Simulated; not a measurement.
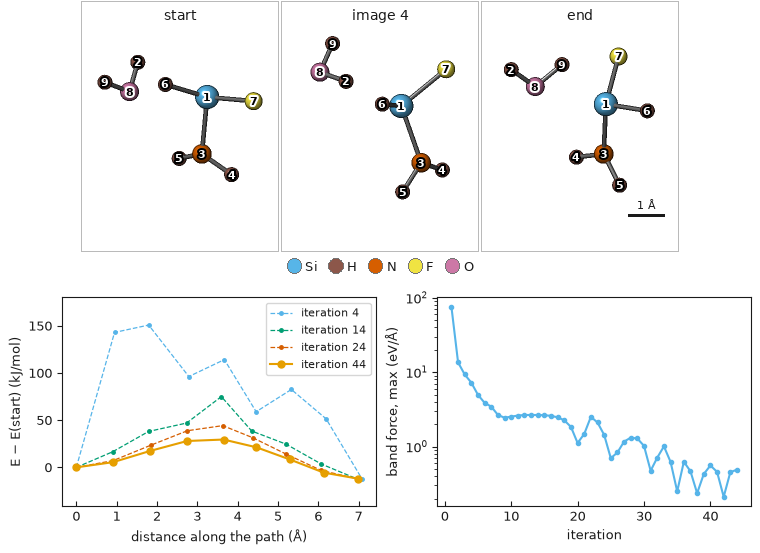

A nudged-elastic-band calculation for SiNH$_{5}$OF (multiplicity 2), made up at the start of SiNH3F and H$_{2}$O. Images are numbered from 0 (start) to 8 (end). The plot follows the band through its iterations. Style: ball-and-stick. Shown from a free direction.

These are results of UKS PBE0/def2-SVP, not measurements. Settings: 7 movable images; climbing image from the first iteration; force threshold 0.05 eV/Å; iteration limit 44; optimiser FIRE; starting path through a guess of the saddle point.

**Judge this run.**

The result isn't final. The band hadn't converged when the run stopped after 44 iterations. The largest component of the band force went from 75 to 0.49 eV/Å. The barrier read from it is provisional: over the last two iterations the highest image moved from 30.9 kJ/mol to 29.5 kJ/mol. The first iteration put the highest image at 1757.0 kJ/mol. The highest point, image 4, lies 29.5 kJ/mol above the start and 41.5 kJ/mol above the end; the end is at −12.0 kJ/mol relative to the start.

Limits of the set-up: the start holds two separate molecules, 2.3 Å apart at their closest, whose relative position is a soft coordinate and is computed without a dispersion correction.

Cost: the PBE0/def2-SVP path search behind this (9 atoms in its input) lasted 11 min of wall time on 2 threads of Arm Neoverse V2, with a peak memory of 0.22 GiB. Command: `dft run input.yaml --threads 2 --pin off --max-ram 3072MiB --backend cpu --events-out ev --progress --plain --runs-dir out`. The host was shared, so the time is rough. The program was a development build.
